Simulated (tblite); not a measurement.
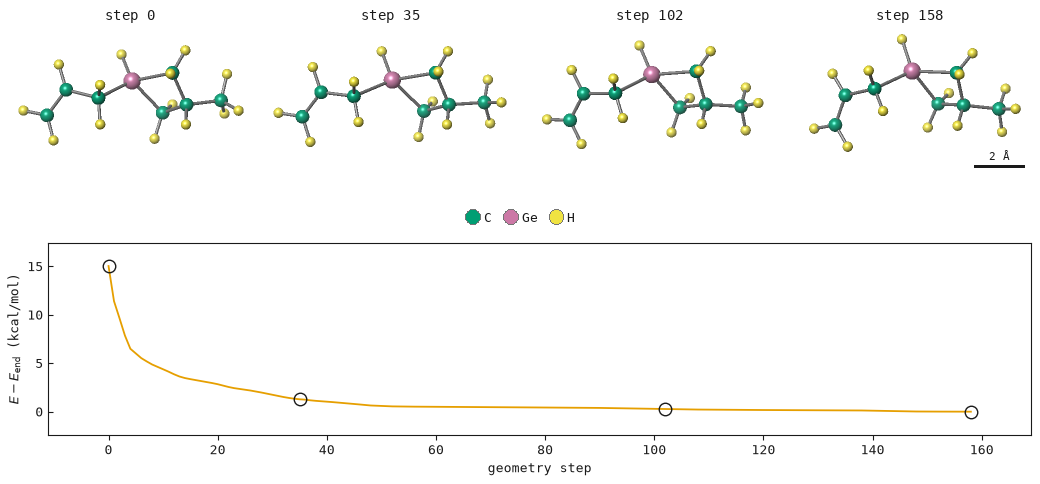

Frames of a relaxation of C7H14Ge, marked on the history of the run. The picture is a ball-and-stick view, seen at a tilt.

Computed with GFN2-xTB geometry optimisation, gas phase in tblite 0.8.0. 

> Describe the path.

The energy falls by 15.0 kcal/mol in 158 geometry steps. The largest move after the best rigid fit is that of an H atom, 0.90 Å. Largest moves by element: H 0.90 Å, C 0.53 Å, Ge 0.47 Å. Near-neighbour distances that change, for instance: C–Ge 1.943 → 2.011 Å, C–Ge 1.929 → 1.995 Å, C–H 1.120 → 1.094 Å, C–C 1.518 → 1.543 Å. Bond angles that change, for instance: C–C–C 115.7° → 124.4°, H–C–H 116.0° → 108.1°, Ge–C–H 114.4° → 107.4°. Among other motions, torsion angles change about C–C by about 40°, C–Ge by about 40°. The run took 2.3 s on 1 thread of Arm Neoverse N1, on a shared host. From step 0 to 35: an H atom moves most (0.56 Å), energy −13.8 kcal/mol. From step 35 to 102: H atoms move most (0.48 Å), energy −1.01 kcal/mol. From step 102 to 158: an H atom moves most (0.48 Å), energy −0.27 kcal/mol.
